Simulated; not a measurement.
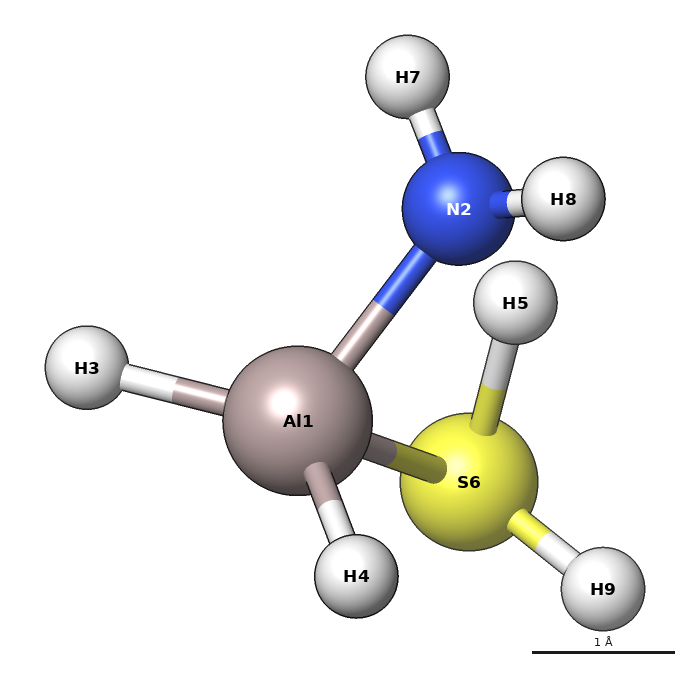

Source: calculation with the program.

The view is orthographic, and the bar gives the scale. Geometry: start.

Write Cartesian coordinates in Å in the frame of the picture: x to the right, y up, z towards the viewer, origin at the mean of the atomic positions.

```xyz
9
AlH6NS
Al  -0.85  -0.44   0.37
N    0.29   1.06   0.42
H   -2.34  -0.07  -0.01
H   -0.43  -1.55   1.44
H    0.69   0.39  -0.79
S    0.37  -0.88  -1.69
H   -0.07   1.99   0.24
H    1.03   1.13   1.11
H    1.32  -1.64  -1.10
```

The PBE0-D4/def2-SVP run behind this (9 atoms in its input) took 52 s of wall time on 2 threads of Arm Neoverse V1. The host was shared with other jobs. The program was a development build.
